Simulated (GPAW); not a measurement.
**Screening of a field by B/Ir(111)**

Wanted: the out-of-plane polarisability of B/Ir(111).

Method: GPAW, PAW setups; slab in vacuum, relaxation, in the first sound run; inputs show where later runs differ, in GPAW 26.7.0.

### 1. Set-up

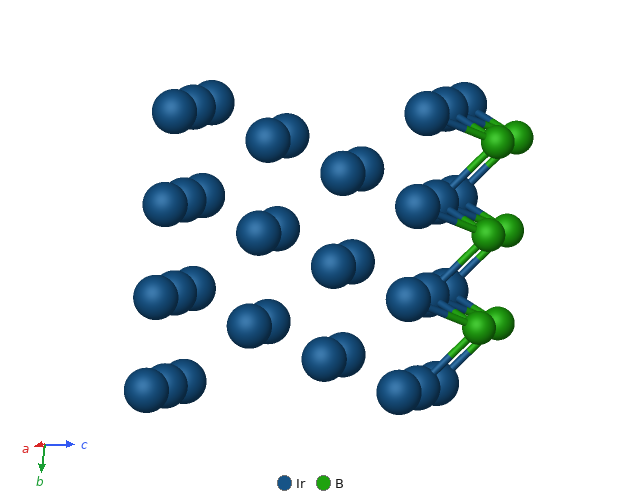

The starting structure, seen from the side, with the c axis across the page (iridium blue, boron green). 2×3×1 cells are drawn. Bonds to atoms that aren't drawn are left out. Some periodic images of atoms are drawn too.

The cell holds 5 atoms: 4 Ir and 1 B. Its edges and angles: a = 2.715 Å, b = 2.715 Å, c = 22.265 Å, α = 90.0°, β = 90.0°, γ = 60.0°. Vacuum lies along c.

### 2. Relaxation

Forces are removed first; all later runs use this geometry. The lowest 2 atoms are held at bulk positions and keep their forces.

run.py

```python
import json
import numpy as np
from ase import Atoms
from ase.constraints import FixAtoms
from ase.optimize import BFGS
from gpaw import GPAW, PW

slab = Atoms(
    ['Ir', 'Ir', 'Ir', 'Ir', 'B'],
    positions=[
        [0.00000, 0.00000, 7.00000],
        [1.35765, 0.78384, 9.21703],
        [2.71529, 1.56767, 11.43405],
        [0.00000, 0.00000, 13.65108],
        [1.35765, 0.78384, 15.26505]],
    cell=[[2.71529, 0.0, 0.0], [1.35765, 2.35151, 0.0], [0.0, 0.0, 22.26505]],
    pbc=[True, True, False])

slab.calc = GPAW(mode=PW(500), xc='PBE', kpts={'size': (13, 13, 1), 'gamma': True},
                 occupations={'name': 'fermi-dirac', 'width': 0.1}, nbands='200%',
                 convergence={'density': 1e-05}, maxiter=200,
                 poissonsolver={'dipolelayer': 'xy'},
                 symmetry={'tolerance': 1e-3, 'extra_ids': [1, 1, 0, 0, 0]}, txt='slab.txt')
result = {}
slab.set_constraint(FixAtoms([0, 1]))
path = []
opt = BFGS(slab, maxstep=0.2)
opt.attach(lambda: path.append((slab.get_potential_energy(), slab.positions.tolist(), slab.get_forces().tolist())))
result['relaxed'] = bool(opt.run(fmax=0.03, steps=40))
result['path'] = path
energy = slab.get_potential_energy()
fermi = slab.calc.get_fermi_level()
v = slab.calc.get_electrostatic_potential().mean((0, 1)) - fermi
n = slab.calc.get_pseudo_density().mean((0, 1))
L = slab.cell[2, 2]
z = np.arange(len(v)) * L / len(v)
low, high = slab.positions[:, 2].min(), slab.positions[:, 2].max()
below, above = np.interp([low - 4.8, high + 4.8], z, v)
slopes = [np.interp(x, z, np.gradient(v, z)) for x in (low - 4.8, high + 4.8)]
eps = np.array([[slab.calc.get_eigenvalues(k, s) for k in range(len(slab.calc.get_ibz_k_points()))]
                for s in range(slab.calc.get_number_of_spins())]) - fermi
top, bottom = eps[eps < 0].max(), eps[eps > 0].min()
dipole = slab.get_dipole_moment()[2]
print(f'energy {energy:.4f} eV, Fermi level {fermi:.4f} eV, dipole {dipole:.5f} e A')
print(f'potential 4.8 A off the faces, from the Fermi level: lower {below:.4f} eV, upper {above:.4f} eV')
print(f'slope of the potential there: lower {slopes[0]:.5f}, upper {slopes[1]:.5f} eV/A')
print(f'nearest levels on the mesh: {top:.4f} and {bottom:.4f} eV')
print('magnetic moment', round(slab.get_magnetic_moment(), 3))
result.update(energy=energy, fermi=fermi, dipole=dipole, below=below, above=above, slopes=slopes, edges=[top, bottom],
              z=z.tolist(), v=v.tolist(), n=n.tolist(), positions=slab.positions.tolist(),
              forces=slab.get_forces(apply_constraint=False).tolist(), moments=slab.get_magnetic_moments().tolist())
json.dump(result, open('result.json', 'w'))
```

Started as:

```console
$ OMP_NUM_THREADS=1 OPENBLAS_NUM_THREADS=1 python run.py
```

Output:

```text
Step          Energy          fmax
BFGS:    0      -41.051686        2.853874
BFGS:    1      -41.207330        2.199625
BFGS:    2      -41.423055        0.614354
BFGS:    3      -41.429337        0.396874
BFGS:    4      -41.432618        0.232693
BFGS:    5      -41.435413        0.062922
BFGS:    6      -41.435539        0.022468
energy -41.3482 eV, Fermi level 3.7078 eV, dipole 0.03186 e A
potential 4.8 A off the faces, from the Fermi level: lower 5.4287 eV, upper 4.5313 eV
slope of the potential there: lower -0.00047, upper 0.00028 eV/A
nearest levels on the mesh: -0.0573 and 0.0163 eV
magnetic moment 0.0
```

Run time: 17 min. Hardware: 1 thread of Arm Neoverse V2, shared host; peak memory 0.27 GiB.

Relaxation path:

| step | energy less that of the first step (eV) | largest force (eV/Å) |
| --- | --- | --- |
| 1 | 0.0000 | 2.8539 |
| 2 | -0.1572 | 2.1996 |
| 3 | -0.3812 | 0.6144 |
| 4 | -0.3861 | 0.3969 |
| 5 | -0.3892 | 0.2327 |
| 6 | -0.3924 | 0.0629 |
| 7 | -0.3928 | 0.0225 |

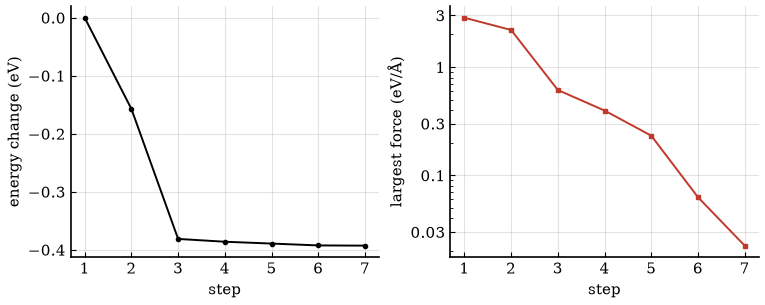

Energy and largest force along the relaxation.

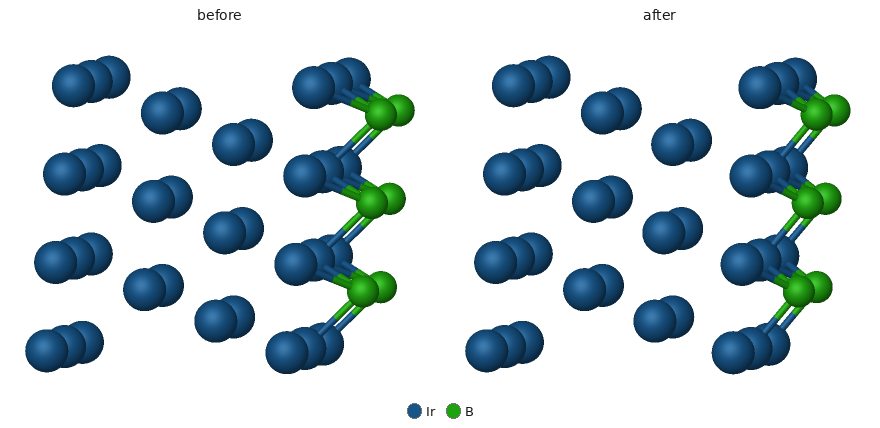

Before and after, at one scale. Bonds to atoms that aren't drawn are left out.

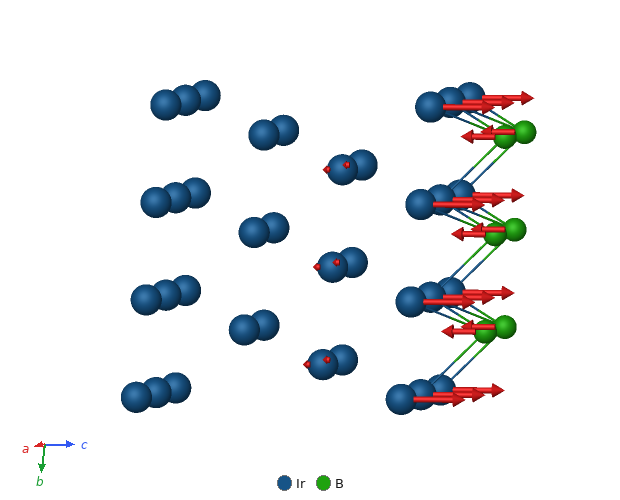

Displacements in the relaxation, exaggerated; the longest in the cell stands for 0.17 Å. Bonds to atoms that aren't drawn are left out. 2×3×1 cells are drawn. Some periodic images of atoms are drawn too.

The atoms that moved most (Å):

| atom | dx | dy | dz | length |
| --- | --- | --- | --- | --- |
| Ir4 | 0.000 | 0.000 | 0.174 | 0.174 |
| B5 | 0.000 | 0.000 | -0.116 | 0.116 |
| Ir3 | 0.000 | 0.000 | -0.024 | 0.024 |

Final coordinates:

```
Ir B
1.0
     2.71529    0.00000    0.00000
     1.35765    2.35151    0.00000
     0.00000    0.00000   22.26505
Ir B
4 1
Direct
  0.00000 0.00000 0.31439
  0.33333 0.33333 0.41397
  0.66667 0.66667 0.51245
  0.00000 0.00000 0.62091
  0.33333 0.33333 0.68038
```

Numbers from this step:

| Property | Result |
| --- | --- |
| dipole along the normal | 0.03186 e·Å |
| levels nearest the Fermi level on the mesh | -0.05733, 0.01626 eV from the Fermi level |
| upper work function | 4.531 eV |
| lower work function | 5.429 eV |

The electrostatic potential energy of an electron (without an applied field's), less the Fermi level, planar mean oscillates, so the rows of the table below give means over windows of 2.23 Å about each position, cut where the curve ends. Its maxima inside the range that stand out by 2 % of the span (Å: eV): 8.1: -1.79, 10.3: -2.22, 12.6: -0.387, 14.8: -9.25. Its minima: 7.0: -30.7, 9.2: -31.4, 11.4: -31.2, 13.8: -31.8, 15.1: -13.6.

Electrostatic potential energy of an electron (without an applied field's), less the Fermi level, planar mean against z; means over each step:

| z (Å) | electrostatic potential energy of an electron (without an applied field's), less the Fermi level, planar mean (eV) |
| --- | --- |
| 1.11 | 5.39 |
| 3.34 | 5.42 |
| 5.57 | -0.0655 |
| 7.80 | -14.6 |
| 10.03 | -15.3 |
| 12.26 | -12.7 |
| 14.49 | -17.3 |
| 16.72 | 3.09 |
| 18.95 | 4.53 |
| 21.18 | 4.55 |

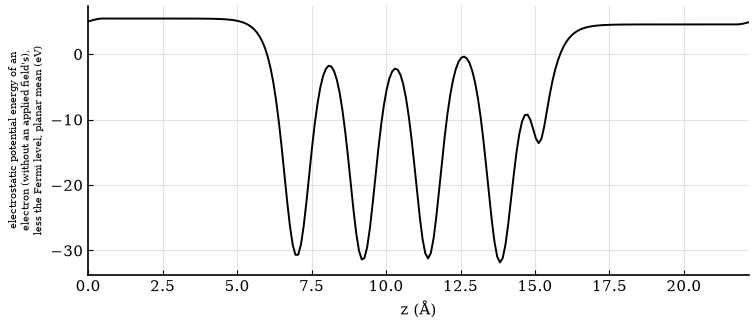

Electrostatic potential energy of an electron (without an applied field's), less the Fermi level, planar mean against z.

The pseudo valence density, planar mean oscillates, so the rows of the table below give means over windows of 2.23 Å about each position, cut where the curve ends. Its maxima inside the range that stand out by 2 % of the span (Å: e/Å³): 7.1: 2.25, 9.3: 2.25, 11.3: 2.20, 13.9: 2.22. Its minima: 8.2: 0.383, 10.4: 0.401, 12.6: 0.287.

Pseudo valence density, planar mean against z; means over each step:

| z (Å) | pseudo valence density, planar mean (e/Å³) |
| --- | --- |
| 1.11 | 0 |
| 3.34 | 5.4e-4 |
| 5.57 | 0.256 |
| 7.80 | 1.06 |
| 10.03 | 1.08 |
| 12.26 | 0.940 |
| 14.49 | 1.04 |
| 16.72 | 0.0498 |
| 18.95 | 1.7e-4 |

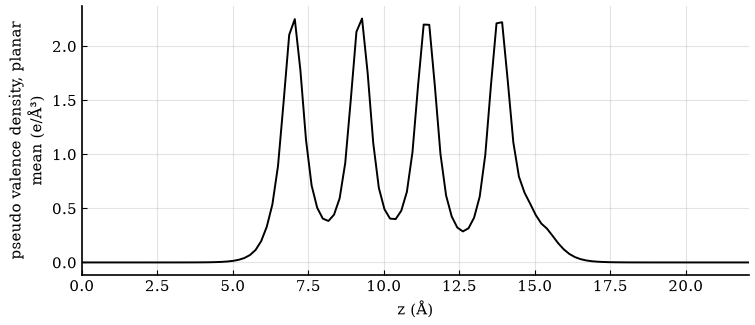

Pseudo valence density, planar mean, plotted against z.

The relaxation lowered the energy of the cell by 0.393 eV (energies extrapolated to zero smearing; the optimiser's log prints free energies). The largest force left on a free atom is 0.022 eV/Å.

### 3. The slab's potential

The work function is the vacuum plateau of the electrostatic potential less the Fermi level; a dipole layer lets the two faces have plateaus of their own.

This step: GPAW, PAW setups; slab in vacuum (GPAW 26.7.0).

Changes to run.py since step 2:

```diff
@@ -3,4 +3,2 @@
 from ase import Atoms
-from ase.constraints import FixAtoms
-from ase.optimize import BFGS
 from gpaw import GPAW, PW
@@ -12,5 +10,5 @@
         [1.35765, 0.78384, 9.21703],
-        [2.71529, 1.56767, 11.43405],
-        [0.00000, 0.00000, 13.65108],
-        [1.35765, 0.78384, 15.26505]],
+        [2.71529, 1.56767, 11.40962],
+        [-0.00000, 0.00000, 13.82463],
+        [1.35765, 0.78384, 15.14866]],
     cell=[[2.71529, 0.0, 0.0], [1.35765, 2.35151, 0.0], [0.0, 0.0, 22.26505]],
@@ -22,10 +20,4 @@
                  poissonsolver={'dipolelayer': 'xy'},
-                 symmetry={'tolerance': 1e-3, 'extra_ids': [1, 1, 0, 0, 0]}, txt='slab.txt')
+                 symmetry={'tolerance': 1e-3}, txt='slab.txt')
 result = {}
-slab.set_constraint(FixAtoms([0, 1]))
-path = []
-opt = BFGS(slab, maxstep=0.2)
-opt.attach(lambda: path.append((slab.get_potential_energy(), slab.positions.tolist(), slab.get_forces().tolist())))
-result['relaxed'] = bool(opt.run(fmax=0.03, steps=40))
-result['path'] = path
 energy = slab.get_potential_energy()
```

Output:

```text
energy -41.3482 eV, Fermi level 3.7077 eV, dipole 0.03185 e A
potential 4.8 A off the faces, from the Fermi level: lower 5.4290 eV, upper 4.5312 eV
slope of the potential there: lower -0.00047, upper 0.00028 eV/A
nearest levels on the mesh: -0.0573 and 0.0163 eV
magnetic moment 0.0
```

Wall time 2.7 min (1 thread); peak memory 0.27 GiB.

This step gave:

```yaml
dipole_along_the_normal: 0.03185 e·Å
levels_nearest_the_fermi_level_on_the_mesh: -0.05729, 0.01630 eV from the Fermi level
```

The electrostatic potential energy of an electron (without an applied field's), less the Fermi level, planar mean oscillates, so the rows of the table below give means over windows of 2.23 Å about each position, cut where the curve ends. Its maxima inside the range that stand out by 2 % of the span (Å: eV): 8.1: -1.79, 10.3: -2.22, 12.6: -0.387, 14.8: -9.25. Its minima: 7.0: -30.7, 9.2: -31.4, 11.4: -31.2, 13.8: -31.8, 15.1: -13.6.

Electrostatic potential energy of an electron (without an applied field's), less the Fermi level, planar mean against z; means over each step:

| z (Å) | electrostatic potential energy of an electron (without an applied field's), less the Fermi level, planar mean (eV) |
| --- | --- |
| 1.11 | 5.39 |
| 3.34 | 5.42 |
| 5.57 | -0.0651 |
| 7.80 | -14.6 |
| 10.03 | -15.3 |
| 12.26 | -12.7 |
| 14.49 | -17.3 |
| 16.72 | 3.09 |
| 18.95 | 4.53 |
| 21.18 | 4.55 |

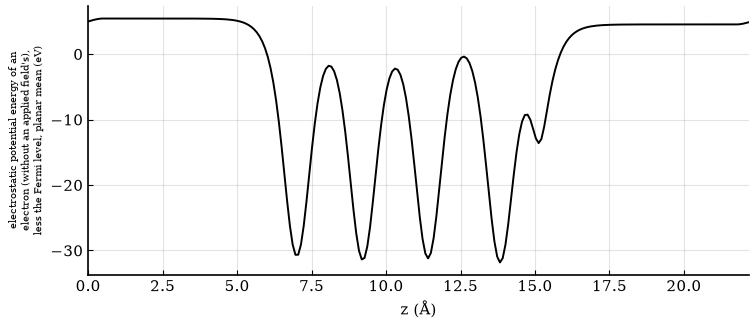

Electrostatic potential energy of an electron (without an applied field's), less the Fermi level, planar mean, plotted against z.

The pseudo valence density, planar mean oscillates, so the rows of the table below give means over windows of 2.23 Å about each position, cut where the curve ends. Its maxima inside the range that stand out by 2 % of the span (Å: e/Å³): 7.1: 2.25, 9.3: 2.25, 11.3: 2.20, 13.9: 2.22. Its minima: 8.2: 0.383, 10.4: 0.401, 12.6: 0.287.

Table of pseudo valence density, planar mean by z; means over each step:

| z (Å) | pseudo valence density, planar mean (e/Å³) |
| --- | --- |
| 1.11 | 0 |
| 3.34 | 5.4e-4 |
| 5.57 | 0.256 |
| 7.80 | 1.06 |
| 10.03 | 1.08 |
| 12.26 | 0.940 |
| 14.49 | 1.04 |
| 16.72 | 0.0498 |
| 18.95 | 1.7e-4 |

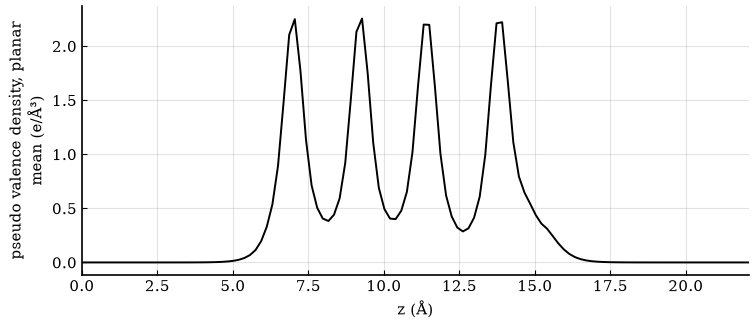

Pseudo valence density, planar mean against z.

Force by atom:

| atom | x (eV/Å) | y (eV/Å) | z (eV/Å) | size |
| --- | --- | --- | --- | --- |
| Ir1 | 0.000 | 0.000 | 0.200 | 0.200 |
| Ir2 | 0.000 | 0.000 | -0.238 | 0.238 |
| Ir3 | 0.000 | 0.000 | 0.000 | 0.000 |
| Ir4 | 0.000 | 0.000 | 0.023 | 0.023 |
| B5 | 0.000 | 0.000 | 0.015 | 0.015 |

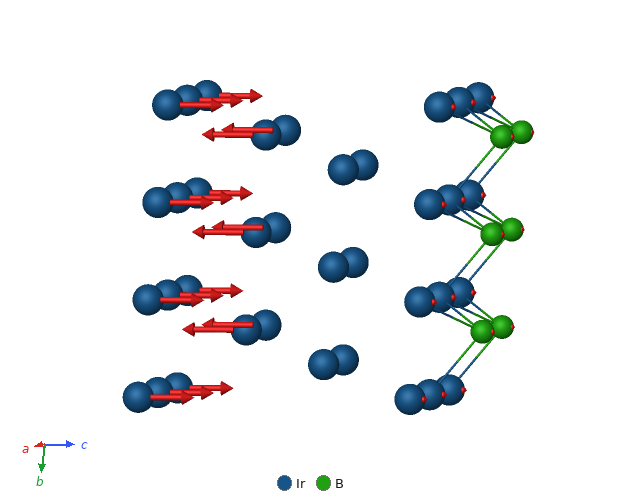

Force as arrows, the longest 0.238 eV/Å. Bonds to atoms that aren't drawn are left out. 2×3×1 cells are drawn. Some periodic images of atoms are drawn too.

The potential is flat to 4.7e-4 eV/Å where it is read, so the vacuum is wide enough.

### 4. In a field

A uniform field along the normal polarises the slab; the atoms stay fixed, so this is the electronic response alone.

Changes to run.py since step 3:

```diff
@@ -4,2 +4,3 @@
 from gpaw import GPAW, PW
+from gpaw.external import ConstantElectricField
 
@@ -20,2 +21,3 @@
                  poissonsolver={'dipolelayer': 'xy'},
+                 external=ConstantElectricField(-0.2, [0, 0, 1]),
                  symmetry={'tolerance': 1e-3}, txt='slab.txt')
```

Output:

```text
energy -41.3497 eV, Fermi level 3.7195 eV, dipole -0.04807 e A
potential 4.8 A off the faces, from the Fermi level: lower 4.2738 eV, upper 5.6359 eV
slope of the potential there: lower -0.00047, upper 0.00086 eV/A
nearest levels on the mesh: -0.0558 and 0.0162 eV
magnetic moment 0.0
```

The job ended after 12 min (1 thread; peak memory 0.6 GiB).

This step gave:

```yaml
dipole_along_the_normal: -0.04807 e·Å
levels_nearest_the_fermi_level_on_the_mesh: -0.05581, 0.01624 eV from the Fermi level
potential_below_the_slab_the_applied_field_s_own_ramp_left_out: 4.274 eV from the Fermi level
potential_above_the_slab_the_applied_field_s_own_ramp_left_out: 5.636 eV from the Fermi level
```

The electrostatic potential energy of an electron (without an applied field's), less the Fermi level, planar mean oscillates, so the rows of the table below give means over windows of 2.23 Å about each position, cut where the curve ends. Its maxima inside the range that stand out by 2 % of the span (Å: eV): 8.1: -2.40, 10.3: -2.39, 12.6: -0.0895, 14.8: -8.52. Its minima: 7.0: -31.5, 9.2: -31.8, 11.4: -31.2, 13.8: -31.3, 15.1: -12.8.

The electrostatic potential energy of an electron (without an applied field's), less the Fermi level, planar mean by z; means over each step:

| z (Å) | electrostatic potential energy of an electron (without an applied field's), less the Fermi level, planar mean (eV) |
| --- | --- |
| 1.11 | 4.33 |
| 3.34 | 4.26 |
| 5.57 | -1.13 |
| 7.80 | -15.3 |
| 10.03 | -15.5 |
| 12.26 | -12.5 |
| 14.49 | -16.6 |
| 16.72 | 4.13 |
| 18.95 | 5.63 |
| 21.18 | 5.60 |

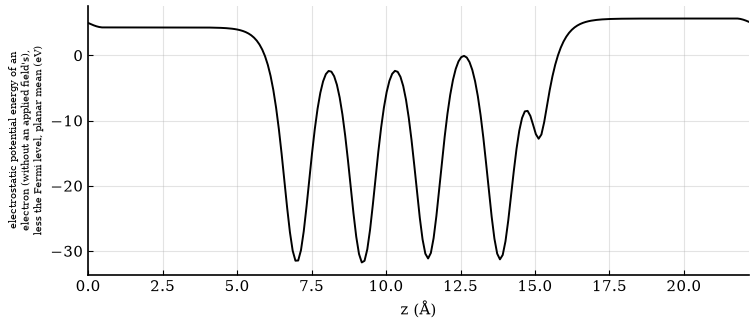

Electrostatic potential energy of an electron (without an applied field's), less the Fermi level, planar mean against z.

Force by atom:

| atom | x (eV/Å) | y (eV/Å) | z (eV/Å) | size |
| --- | --- | --- | --- | --- |
| Ir1 | 0.000 | 0.000 | 0.203 | 0.203 |
| Ir2 | 0.000 | 0.000 | -0.239 | 0.239 |
| Ir3 | 0.000 | 0.000 | -0.004 | 0.004 |
| Ir4 | 0.000 | 0.000 | -0.015 | 0.015 |
| B5 | 0.000 | 0.000 | 0.053 | 0.053 |

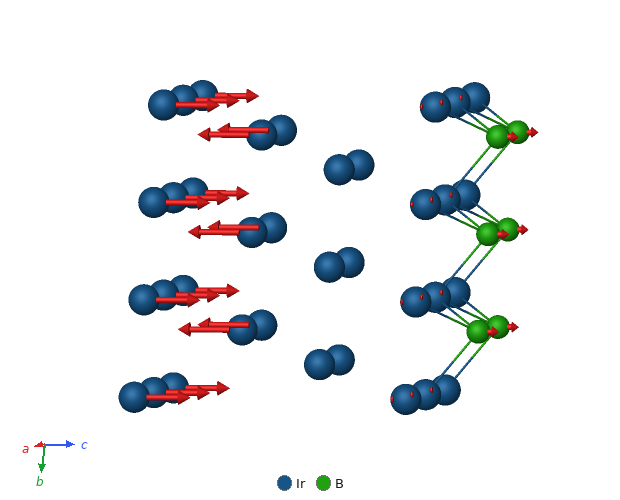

Force as arrows, the longest 0.239 eV/Å. Bonds to atoms that aren't drawn are left out. 2×3×1 cells are drawn. Some periodic images of atoms are drawn too.

The dipole is now -0.0481 e Å, against 0.032 in the run without a field.

(Continued in part 2 of 2.)

[Logs are printed without paths, hosts, clocks, repeated set-up lines and the standing remarks that a program may print on its own settings, such as how far it seeks lower states.]

[Hosts, paths, dates, database ids (printed as entryN), source tags and the programs' standing remarks are cut or masked in the printed files.]
